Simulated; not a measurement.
# Bond angles in SiO₂ glass

A SiO₂ glass at 2.20 g/cm³. The cell comes from a melt at 5000 K, run with the potential of Vashishta and co-workers (1990) and cooled to 300 K at 50 K/ps. After that the atoms were relaxed with PBE in the fixed cell. The density was set from the start. At this density PBE finds a pressure of −2.1 GPa: the cell would rather shrink.

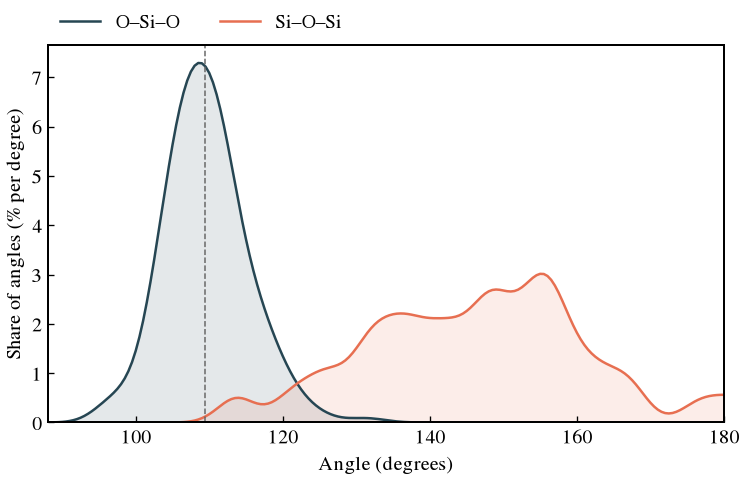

The O–Si–O angles average 109.6° with a standard deviation of 5.4°; 31 of the 32 Si atoms have four neighbours, and a regular tetrahedron has 109.5° (dashed). The Si–O–Si angles average 145.7° with a standard deviation of 14.2°. The order is thus within the units; the joints between them vary far more. The curves are smoothed by 2.5°.

Unless a measurement is named, the values are calculated.

Cost of the run (relaxation of atoms, PBE, SiO2, 96 atoms, k-mesh 1×1×1, cutoff 420 eV): 100 s of wall time on 4 threads of Arm Neoverse V1, shared host.
